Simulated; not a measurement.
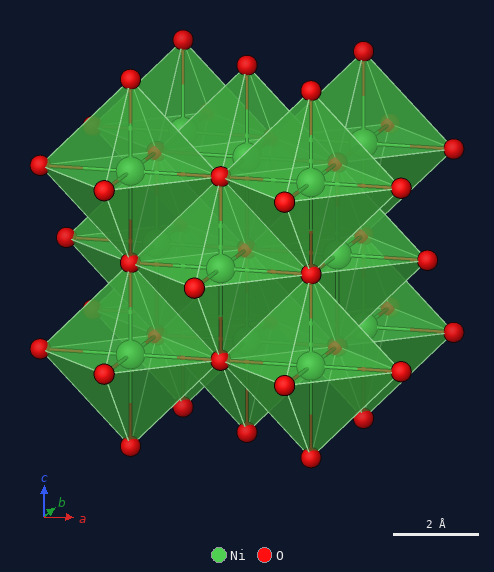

This is the input geometry for a relaxation of solid NiO (a generated structure, set up in Fm-3m). A polyhedral model of the conventional cell (4 times the calculation's cell), seen slightly off an axis. Lengths and directions refer to the drawn axes.

Case: cell and atoms relaxed from a first guess.

The calculation used an electronic-structure code, DFT, PBE, PAW with the program's default frozen-core files, scalar-relativistic.

The input:
```yaml
crystal:
  lattice:
    - [0.0, 2.2322827293, 2.2322827293]
    - [2.2322827293, 0.0, 2.2322827293]
    - [2.2322827293, 2.2322827293, 0.0]
  atoms:
    - { symbol: Ni, position: [0.0, 0.0, 0.0], spin: 1.5 }
    - { symbol: O, position: [0.5, 0.5, 0.5] }
magnetization:
  spin_polarized: true
kpoints:
  mp_grid: { grid: [16, 16, 16] }
scf:
  occupations: { method: fermi_dirac, width: 0.03 }
hamiltonian:
  xc: pbe
  pseudopotentials: { kind: paw }
output:
  forces: true
  stress: true
relax:
  f_tol: 0.005
  max_steps: 80
  cell: {}
```

Predict the outcome.

Answer. The atoms keep their places relative to the cell (all moves are under 0.005 Å). The volume changes by −15.7 %, with a = b = c 4.465 → 4.217 Å (−5.5 %). Some distances before and after: Ni1–O2 2.232 → 2.108 Å. The space group stays Fm-3m (No. 225). Over 5 accepted moves (7 points after the start) the energy falls by 0.261 eV per cell of the calculation. All forces vanish by symmetry, so only the cell relaxes. Pressure: −20.79 GPa at the start and 0.00 GPa at the end. The SCF was repeated twice at an unchanged geometry on a basis and grid sized afresh for the cell, which shifted the energy by 7.4 meV per cell of the calculation at most. The run took about 60 core-seconds on a shared host.

Final geometry:

```xyz
2
Lattice="0.0000 2.1085 2.1085 2.1085 0.0000 2.1085 2.1085 2.1085 0.0000" Properties=species:S:1:pos:R:3 pbc="T T T"
Ni    0.0000    0.0000    0.0000
O     2.1085    2.1085    2.1085
```

The end point in the same view:

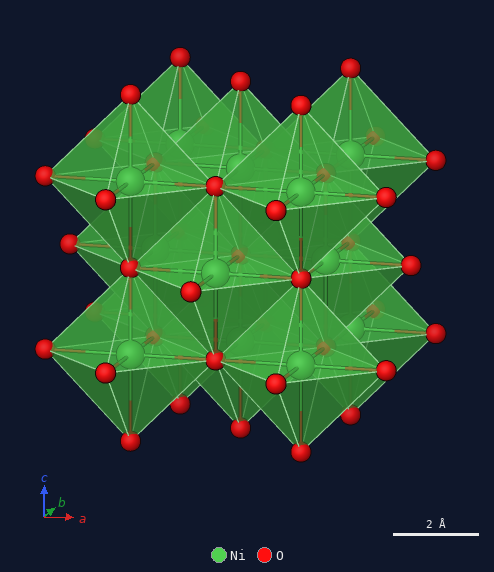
